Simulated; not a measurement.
# Moving the knobs of a GW run on SiSO (1T monolayer (Janus))

A base run on SiSO (1T monolayer (Janus)), then changed inputs.

Calculated with an electronic-structure code; G0W0 on PBEsol, plane waves, PAW; PAW set soft_1.

In doubt: GW ran without a cut-off Coulomb interaction for the vacuum (step 5), so the values of those runs are not to be relied on.

**1. Set-up**

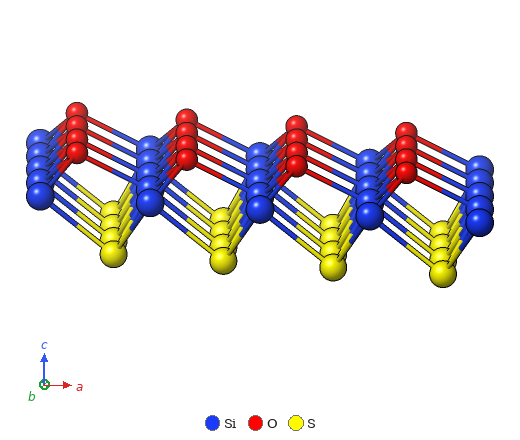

The starting structure, seen nearly edge on (silicon blue, oxygen red, sulfur yellow). 4×4×1 cells are drawn. Some periodic images of atoms are drawn too.

The cell holds 3 atoms: 1 Si, 1 O and 1 S. Its edges and angles: a = 2.982 Å, b = 2.982 Å, c = 27.700 Å, α = 90.0°, β = 90.0°, γ = 120.0°. Vacuum lies along c.

Structure file:

```cif
data_structure
_symmetry_space_group_name_H-M 'P 1'
_symmetry_Int_Tables_number 1
_cell_length_a 2.9816
_cell_length_b 2.9816
_cell_length_c 27.7000
_cell_angle_alpha 90.000
_cell_angle_beta 90.000
_cell_angle_gamma 120.000
_cell_volume 213.26
loop_
_atom_site_label
_atom_site_type_symbol
_atom_site_fract_x
_atom_site_fract_y
_atom_site_fract_z
_atom_site_occupancy
Si1 Si 0.00000 0.00000 0.50913 1
O2 O 0.33333 0.66667 0.54040 1
S3 S 0.66667 0.33333 0.45960 1
```

The structure was relaxed with PBEsol. The runs that relaxed it are not among those shown. The Coulomb interaction is cut off across the vacuum.

**2. The base run: 6×6×1 mesh, 192 empty bands, screening to 54 eV, PAW set soft_1 files**

G0W0 replaces the xc potential by the self-energy, built once from these orbitals. Only a window of levels is corrected, while the sums run over the empty bands that the input names. This step takes PAW set soft_1 files.

input.yaml reads:

```yaml
crystal:
  lattice:
    - [2.9816107688, 0.0, 0.0]
    - [-1.4908053844, 2.58215067, 0.0]
    - [0.0, 0.0, 27.7]
  atoms:
    - { symbol: Si, position: [0.0, 0.0, 0.509127614] }
    - { symbol: O, position: [0.3333333333, 0.6666666667, 0.540403649] }
    - { symbol: S, position: [0.6666666667, 0.3333333333, 0.459596351] }
  periodic: [true, true, false]
kpoints:
  mp_grid: { grid: [6, 6, 1] }
hamiltonian:
  xc: pbesol
  pseudopotentials: { kind: paw, paw: { folder: soft_1 }, xc_functional: pbe }
scf:
  occupations: { method: fixed }
gw:
  n_empty_bands: 192
  ecut_chi: 54.0
  qp_bands: [v2, c2]
  qp_kpoints: band_edges
  screening: { model: contour_deformation }
```

Command:

```sh
> dft run input.yaml --threads 4 --pin off --max-ram 17510MiB --backend cpu --events-out ev --progress --plain --runs-dir out
```

Numbers of over 12 decimals in the logs are rounded to 6 here.

Output:

```text
Engine: dft, aarch64-unknown-linux-gnu
Pseudopotentials: kind: paw
Pseudopotential: Si, paw, valence charge 4, recommended cutoff 420 eV (normal), soft_1/Si.paw
Pseudopotential: O, paw, valence charge 6, recommended cutoff 420 eV (normal), soft_1/O.paw
Pseudopotential: S, paw, valence charge 6, recommended cutoff 420 eV (normal), soft_1/S.paw
Functional definition: PBEsol
  exchange = pbesol_x
  correlation = pbesol_c
Crystal: 3 atoms, lattice volume = 213.261 Å³
Basis set: ecut = 420 eV, 4077 PW (Γ)
Bands: 12, of which v1, the nominal top of the filled ones, is band 8 counted from 1 (7 counted from 0)
Symmetry: 6 space group operations
Space group: P3m1 (ITA 156), of the structure as read, at distance tolerance 6.0e-5 Å
k-points: 7 of 36 (time reversal used)
Non-local potential: Si, projectors of the file, l = 0: 2, l = 1: 2, l = 2: 1
Non-local potential: O, projectors of the file, l = 0: 2, l = 1: 2, l = 2: 1
Non-local potential: S, projectors of the file, l = 0: 2, l = 1: 2, l = 2: 1
PAW form: soft (Blöchl's): semilocal exchange-correlation on the pseudo side does not see the compensation charge
PAW frozen core: Si, regenerated for the run's functional, and the local potential with it (the file was generated under x = pbe(κ = 0.804, μ = 0.219515), c = pbe(β = 0.066725))
PAW frozen core: O, regenerated for the run's functional, and the local potential with it (the file was generated under x = pbe(κ = 0.804, μ = 0.219515), c = pbe(β = 0.066725))
PAW frozen core: S, regenerated for the run's functional, and the local potential with it (the file was generated under x = pbe(κ = 0.804, μ = 0.219515), c = pbe(β = 0.066725))
PAW one-centre angular grid: Si, 110 points (default); XC on 64 Gauss nodes
PAW one-centre angular grid: O, 110 points (default); XC on 64 Gauss nodes
PAW one-centre angular grid: S, 110 points (default); XC on 64 Gauss nodes
Initial density: superposition of atomic densities (neutral atoms: chi_scale 0, normalization atom)
Initial wavefunctions: pseudopotential atomic-orbital guess
Functional: x = pbesol(κ = 0.804, μ = 0.123457), c = pbesol(β = 0.046)
SCF iter   1: F=—  HF=-2069.638288 eV  |F-HF|=—  |Δ(HF+E_count)|=         —  Δρ=4.45e-2  dr2=4.37e0  ethr=3.10e-3  ⟨swp⟩=10.0  Hψ=777  notcnv=0  defer=15
preconditioner: auto → none  [insulator: Δε(μ)=1.960 eV  Ē_g=12.400 eV  n_scr=14 (ndim 8)  ℏωp=9.5 eV  f_vac=0.772  ε∞_Penn≈1.6]
SCF iter   2: F=—  HF=-2069.163481 eV  |F-HF|=—  |Δ(HF+E_count)|=   4.75e-1  Δρ=3.84e-2  dr2=4.86e0  ethr=3.10e-3  ⟨swp⟩=6.6  Hψ=383  notcnv=0  defer=14
SCF iter   3: F=—  HF=-2068.656610 eV  |F-HF|=—  |Δ(HF+E_count)|=   5.07e-1  Δρ=1.43e-2  dr2=1.74e0  ethr=3.10e-3  ⟨swp⟩=6.9  Hψ=373  notcnv=0  defer=15
[...]
E_local      = -17492.598416  (includes V_loc(G=0)·N_el)
  E_nonlocal   = 107.300657
  E_hartree    = 8563.048515
  E_xc         = -217.167680
  E_vxc        = -224.598277  (∫ρ·V_xc dr)
  E_paw        = -1246.587720  (= ΣΔE_a)
  E_vpaw       = -54.169129  (= ΣTr[D̂ρ^β])
  E_aug_tail   = 0.000802  (compensation charges beyond the density's cutoff)
  E_ewald      = 7894.566984
  E_core_change = 0.128798  (= ΣΔE_core)
  E_smearing   = -0.000000  (= −TS)
  E_closure    = 0.000000  (closes the sum)
  Σ components = -2068.401446   (vs F -2068.401446, Δ=0.00e0)
--- Band table (eV; the first three rows and the last of 7) ---
  k-point 0: bands = [... 4 lower, -10.1598, -8.4498, -5.3754, -5.3754, -4.1968, -0.5506 (-0.5567°), -0.0290, 0.3867]
  k-point 1: bands = [... 4 lower, -10.4896, -8.1986, -7.7264, -5.9118, -3.0333, -0.5948 (-0.5948°), -0.0185, 0.6059]
  k-point 2: bands = [... 4 lower, -11.0642, -10.0179, -7.9567, -6.7226, -3.1697, -0.5598, 0.1919, 1.9917]
  k-point 6: bands = [... 4 lower, -12.1887, -11.5147, -8.4943, -7.7042, -1.9998, 0.0908, 1.5523, 2.3924]
  ° read free of the cell's end (the report's vacuum.weakly_bound_levels)
--- G₀W₀: contour deformation, 6 samples at zero and on the imaginary axis and 2 off it, 36 q-points, 192 empty bands' worth ---
  eigenvalues of the whole cell's RPA ε∞ on this k-mesh (on a slab, of 1 + 4πα/V) = 1.1289, 2.1867, 2.1867; static W/v taken at q = 0 is 0.628861
  gw.qp_kpoints: band_edges: 5 of 7 stored k-points solved, in 1 pass; an edge of the gap read off the rows below is read off those points alone
    valence top: of the k-points left out ik 4 came nearest to being solved in a further pass, in band 8 (counted from 1, as in the quasiparticle table): it holds the edge there only if its correction is more favourable than any solved in that band by at least 1.872 eV; those differ by 0.230 eV
    conduction bottom: of the k-points left out ik 5 came nearest to being solved in a further pass, in band 9 (counted from 1, as in the quasiparticle table): it holds the edge there only if its correction is more favourable than any solved in that band by at least 1.623 eV; those differ by 0.390 eV
    ik  band        ε_KS         Σx   Σc(E_QP)       V_xc       Z   E_QP_lin       E_QP  E_QP is
     0     7     -5.3754   -19.0133     1.8073   -16.6807  0.7828    -5.9054    -5.9007  root
     0     8     -5.3754   -19.0133     1.8073   -16.6807  0.7828    -5.9054    -5.9007  root
     0     9     -4.1968    -9.4817    -3.5105   -14.1169  0.8047    -3.0322    -3.0722  root
     0    10     -0.5506    -1.2280    -1.3784    -2.7790  0.9050    -0.3780    -0.3780  root
     1     7     -7.7264   -19.8752     2.7055   -16.5192  0.7603    -8.3883    -8.3769  root
     1     8     -5.9118   -19.2023     1.9933   -16.6640  0.7791    -6.4622    -6.4567  root
     1     9     -3.0333   -10.3428    -3.6121   -15.3131  0.7939    -1.6580    -1.6751  root
     1    10     -0.5948    -7.7760    -3.7469   -12.8309  0.7934     0.7155     0.7134  root
[...]
6     7     -8.4943   -23.2424     4.2380   -18.1862  0.7464    -9.3337    -9.3125  root
     6     8     -7.7042   -19.8732     2.7118   -16.4062  0.7649    -8.4729    -8.4594  root
     6     9     -1.9998   -10.5694    -3.7413   -15.8254  0.7786    -0.4493    -0.4851  root
     6    10      0.0908    -8.2280    -3.9765   -13.5716  0.7800     1.4707     1.4580  root
[key lines of the parts left out:]
SCF converged after 9 iterations
Free energy (F): -2068.401446 eV
Fermi energy:    -5.375410 eV
```

Wall time 28 s (4 threads of Arm Neoverse V1, shared host); peak memory 1.3 GiB.

Numbers from this step:

- bands summed: 200
- plane waves in the screening matrix: 183
- q-points in the mesh: 36
- G0W0 gap on the mesh: 2.828 eV
- k of the valence top: 0, 0, 0
- k of the conduction bottom: 0, 0, 0
- starting gap on the mesh: 1.179 eV
- Z at the valence top: 0.7828
- Z at the conduction bottom: 0.8047
- least direct G0W0 gap on the computed points: 2.828 eV

The gap on the mesh goes from 1.18 eV to 2.83 eV, a correction of +1.65 eV. Between the two edge states, bare exchange in place of the xc potential would open the gap by 6.97 eV, and correlation takes back 5.32 eV.

**3. Variant: frequency model**

Edit input.yaml of step 2 so:

```diff
@@ -22,2 +22,2 @@
   qp_kpoints: band_edges
-  screening: { model: contour_deformation }
+  screening: { model: godby_needs }
```

Output:

```text
[...]
Crystal: 3 atoms, lattice volume = 213.261 Å³
Basis set: ecut = 420 eV, 4077 PW (Γ)
Bands: 12, of which v1, the nominal top of the filled ones, is band 8 counted from 1 (7 counted from 0)
[... 1 set-up line left out ...]
[...]
k-points: 7 of 36 (time reversal used)
[...]
SCF iter   1: F=—  HF=-2069.638288 eV  |F-HF|=—  |Δ(HF+E_count)|=         —  Δρ=4.45e-2  dr2=4.37e0  ethr=3.10e-3  ⟨swp⟩=10.0  Hψ=777  notcnv=0  defer=15
[...]
SCF iter   9: F=-2068.401446 eV  HF=-2068.401446 eV  |F-HF|=9.68e-10  |Δ(HF+E_count)|=   2.89e-8  Δρ=3.80e-6  dr2=1.46e-8  ethr=6.25e-10  ⟨swp⟩=18.0  Hψ=838  notcnv=0
SCF 1 converged in 9 iterations: F = -2068.401446 eV  dr2 = 1.46e-8
[...]
NSCF: frozen V_eff on 7 k-points
G₀W₀ screening: q 1/7
[... further progress lines ...]
SCF converged after 9 iterations
Free energy (F): -2068.401446 eV
[...]
0     7     -5.3754   -19.0133     1.7937   -16.6807  0.8040    -5.9160    -5.9143  root
     0     8     -5.3754   -19.0133     1.7937   -16.6807  0.8040    -5.9160    -5.9143  root
     0     9     -4.1968    -9.4817    -3.4698   -14.1169  0.8245    -3.0221    -3.0315  root
     0    10     -0.5506    -1.2280    -1.3816    -2.7790  0.9189    -0.3810    -0.3812  root
     1     7     -7.7264   -19.8752     2.6570   -16.5192  0.7920    -8.4293    -8.4254  root
     1     8     -5.9118   -19.2023     1.9759   -16.6640  0.8014    -6.4761    -6.4741  root
     1     9     -3.0333   -10.3428    -3.5808   -15.3131  0.8163    -1.6296    -1.6439  root
     1    10     -0.5948    -7.7760    -3.7132   -12.8309  0.8221     0.7606     0.7469  root
[...]
6     7     -8.4943   -23.2424     4.1840   -18.1862  0.7768    -9.3737    -9.3665  root
     6     8     -7.7042   -19.8732     2.6769   -16.4062  0.7923    -8.4991    -8.4943  root
     6     9     -1.9998   -10.5694    -3.6737   -15.8254  0.8048    -0.3978    -0.4174  root
     6    10      0.0908    -8.2280    -3.9197   -13.5716  0.8111     1.5318     1.5148  root
[key lines of the parts left out:]
Fermi energy:    -5.375410 eV
```

The job ended after 28 s (4 threads; peak memory 1.3 GiB; 1.8 min of CPU time).

The G0W0 gap on the mesh is 2.883 eV.

Against the base:

| setting | base | variant |
| --- | --- | --- |
| frequency model | contour deformation | plasmon pole |

| quantity | variant | base |
| --- | --- | --- |
| starting gap on the mesh | 1.179 | 1.179 |
| G0W0 gap on the mesh | 2.883 | 2.828 |
| least direct G0W0 gap on the computed points | 2.883 | 2.828 |
| Z at the valence top | 0.804 | 0.783 |
| Z at the conduction bottom | 0.824 | 0.805 |

**4. Variant: taller cell**

The cell differs from the one that the last finished run ended in (c 27.700 → 39.700 Å).

input.yaml, the sections that differ from step 3:

```yaml
crystal:
  lattice:
    - [2.9816107688, 0.0, 0.0]
    - [-1.4908053844, 2.58215067, 0.0]
    - [0.0, 0.0, 39.7]
  atoms:
    - { symbol: Si, position: [0.0, 0.0, 0.5063686374] }
    - { symbol: O, position: [0.3333333333, 0.6666666667, 0.5281909592] }
    - { symbol: S, position: [0.6666666667, 0.3333333333, 0.4718090408] }
  periodic: [true, true, false]
gw:
  n_empty_bands: 275
  ecut_chi: 54.0
  qp_bands: [v2, c2]
  qp_kpoints: band_edges
  screening: { model: contour_deformation }
# kpoints, hamiltonian, scf: as in step 3
```

Output:

```text
[...]
Crystal: 3 atoms, lattice volume = 305.649 Å³
Basis set: ecut = 420 eV, 5809 PW (Γ)
Bands: 12, of which v1, the nominal top of the filled ones, is band 8 counted from 1 (7 counted from 0)
[... 1 set-up line left out ...]
[...]
k-points: 7 of 36 (time reversal used)
[...]
SCF iter   1: F=—  HF=-2069.638840 eV  |F-HF|=—  |Δ(HF+E_count)|=         —  Δρ=3.71e-2  dr2=4.37e0  ethr=3.10e-3  ⟨swp⟩=10.4  Hψ=817  notcnv=0  defer=17
[...]
SCF iter   9: F=-2068.401520 eV  HF=-2068.401520 eV  |F-HF|=2.19e-8  |Δ(HF+E_count)|=   1.24e-7  Δρ=4.14e-6  dr2=4.99e-8  ethr=6.25e-10  ⟨swp⟩=22.3  Hψ=863  notcnv=0
SCF 1 converged in 9 iterations: F = -2068.401520 eV  dr2 = 4.99e-8
[...]
G₀W₀ screening: q 1/7
[... further progress lines ...]
SCF converged after 9 iterations
Free energy (F): -2068.401520 eV
[...]
Internal energy: -2068.401520 eV  (E = F + TS)
[...]
0     7     -5.3755   -19.0133     1.8042   -16.6808  0.7827    -5.9087    -5.9039  root
     0     8     -5.3755   -19.0133     1.8042   -16.6808  0.7827    -5.9087    -5.9039  root
     0     9     -4.1970    -9.4817    -3.5124   -14.1168  0.8047    -3.0348    -3.0743  root
     0    10     -0.5630    -1.1495    -1.3096    -2.6173  0.9080    -0.4049    -0.4048  root
     1     7     -7.7266   -19.8749     2.7030   -16.5190  0.7602    -8.3910    -8.3795  root
     1     8     -5.9120   -19.2023     1.9904   -16.6641  0.7790    -6.4653    -6.4597  root
     1     9     -3.0335   -10.3428    -3.6149   -15.3130  0.7938    -1.6610    -1.6782  root
     1    10     -0.5950    -7.7716    -3.7473   -12.8240  0.7934     0.7119     0.7101  root
[...]
6     7     -8.4946   -23.2424     4.2366   -18.1862  0.7463    -9.3353    -9.3141  root
     6     8     -7.7044   -19.8732     2.7093   -16.4062  0.7649    -8.4757    -8.4621  root
     6     9     -2.0000   -10.5694    -3.7441   -15.8254  0.7785    -0.4525    -0.4881  root
     6    10      0.0906    -8.2280    -3.9789   -13.5717  0.7800     1.4680     1.4555  root
[key lines of the parts left out:]
Fermi energy:    -5.375540 eV
```

Wall time 73 s (4 threads); peak memory 2.2 GiB.

The G0W0 gap on the mesh is 2.830 eV.

Against the base:

| setting | base | variant |
| --- | --- | --- |
| empty bands | 192 | 275 |
| cell height (Å) | 27.7 | 39.7 |

| quantity | variant | base |
| --- | --- | --- |
| starting gap on the mesh | 1.179 | 1.179 |
| G0W0 gap on the mesh | 2.830 | 2.828 |
| least direct G0W0 gap on the computed points | 2.830 | 2.828 |
| Z at the valence top | 0.783 | 0.783 |
| Z at the conduction bottom | 0.805 | 0.805 |

**5. Variant: repeated sheets, Coulomb interaction not cut**

The cell differs from the one that the last finished run ended in (c 39.700 → 26.200 Å).

input.yaml, the sections that differ from step 4:

```yaml
crystal:
  lattice:
    - [2.9816107688, 0.0, 0.0]
    - [-1.4908053844, 2.58215067, 0.0]
    - [0.0, 0.0, 26.2]
  atoms:
    - { symbol: Si, position: [0.0, 0.0, 0.5096501873] }
    - { symbol: O, position: [0.3333333333, 0.6666666667, 0.5427168351] }
    - { symbol: S, position: [0.6666666667, 0.3333333333, 0.4572831649] }
  periodic: [true, true, true]
gw:
  n_empty_bands: 181
  ecut_chi: 54.0
  qp_bands: [v2, c2]
  qp_kpoints: band_edges
  screening: { model: contour_deformation }
# kpoints, hamiltonian, scf: as in step 4
```

Output:

```text
[...]
Crystal: 3 atoms, lattice volume = 201.713 Å³
Basis set: ecut = 420 eV, 3855 PW (Γ)
Bands: 12, of which v1, the nominal top of the filled ones, is band 8 counted from 1 (7 counted from 0)
[... 1 set-up line left out ...]
[...]
k-points: 7 of 36 (time reversal used)
[...]
SCF iter   1: F=—  HF=-2069.640813 eV  |F-HF|=—  |Δ(HF+E_count)|=         —  Δρ=4.57e-2  dr2=4.34e0  ethr=3.10e-3  ⟨swp⟩=7.1  Hψ=686  notcnv=0  defer=14
[...]
SCF iter   9: F=-2068.401569 eV  HF=-2068.401569 eV  |F-HF|=2.96e-9  |Δ(HF+E_count)|=   1.99e-8  Δρ=2.12e-6  dr2=4.73e-9  ethr=6.25e-10  ⟨swp⟩=13.0  Hψ=614  notcnv=0
SCF 1 converged in 9 iterations: F = -2068.401569 eV  dr2 = 4.73e-9
[...]
G₀W₀ screening: q 1/7
[... further progress lines ...]
SCF converged after 9 iterations
Free energy (F): -2068.401569 eV
[...]
Internal energy: -2068.401569 eV  (E = F + TS)
[...]
0     7     -2.6776   -19.0216     1.8627   -16.6806  0.7805    -3.1598    -3.1559  root
     0     8     -2.6776   -19.0216     1.8627   -16.6806  0.7805    -3.1598    -3.1559  root
     0     9     -1.5017    -9.4699    -3.5427   -14.1207  0.8023    -0.3560    -0.3937  root
     0    10      2.1835    -1.2567    -1.4414    -2.8319  0.9027     2.3177     2.3174  root
     1     7     -5.0293   -19.8805     2.7584   -16.5151  0.7581    -5.6461    -5.6363  root
     1     8     -3.2141   -19.2109     2.0489   -16.6636  0.7768    -3.7170    -3.7125  root
     1     9     -0.3386   -10.3333    -3.6429   -15.3160  0.7915     1.0160     1.0013  root
     1    10      2.1048    -7.8245    -3.7979   -12.9146  0.7903     3.3952     3.3970  root
[...]
6     7     -5.7996   -23.2540     4.2950   -18.1833  0.7442    -6.5943    -6.5754  root
     6     8     -5.0062   -19.8896     2.7694   -16.4057  0.7627    -5.7331    -5.7206  root
     6     9      0.6979   -10.5616    -3.7738   -15.8301  0.7764     2.2264     2.1926  root
     6    10      2.7897    -8.2172    -4.0081   -13.5753  0.7779     4.1501     4.1397  root
[key lines of the parts left out:]
Fermi energy:    -2.677557 eV
```

Run time: 25 s. Hardware: 4 threads; peak memory 1.1 GiB.

Against the base:

| setting | base | variant |
| --- | --- | --- |
| empty bands | 192 | 181 |
| cell height (Å) | 27.7 | 26.2 |
| Coulomb cut-off | across the vacuum | none |

| quantity | variant | base |
| --- | --- | --- |
| starting gap on the mesh | 1.176 | 1.179 |
| G0W0 gap on the mesh | 2.762 | 2.828 |
| least direct G0W0 gap on the computed points | 2.762 | 2.828 |
| Z at the valence top | 0.780 | 0.783 |
| Z at the conduction bottom | 0.802 | 0.805 |

**6. Outcome**

* base: 2.83 eV, 28 s
* frequency model: 2.88 eV, 28 s
* taller cell: 2.83 eV, 73 s
* repeated sheets, Coulomb interaction not cut: 2.76 eV, 25 s

Frequency model: the gap moves by +0.05 eV. Taller cell: the gap moves by +0.001 eV and the time by a factor of 2.6. The variant differs from the base in empty bands and cell height together, so the change can't be laid to one of them. Repeated sheets, Coulomb interaction not cut: the gap moves by −0.07 eV; such settings are too crude to quote. The variant differs from the base in empty bands, cell height and Coulomb cut-off together, so the change can't be laid to one of them. All runs here use a coarse mesh and modest cutoffs; they test settings and are not final values. The mesh in the plane is coarse for a sheet; gap and any exciton binding can still move on denser ones.

[Paths, hosts, dates, memory and timing lines, banners, echoed tables and standing remarks are left out of the program output.]

[Logs are printed without paths, hosts, clocks, repeated set-up lines and the standing remarks that a program may print on its own settings, such as how far it seeks lower states.]

[Runs of the session that timed out or met a known fault of the program may be left out.]

[Cells called generated may have been cut or substituted from an entry of the Crystallography Open Database or the Materials Project.]

[Hosts, paths, dates, database ids (printed as entryN), source tags and the programs' standing remarks are cut or masked in the printed files.]
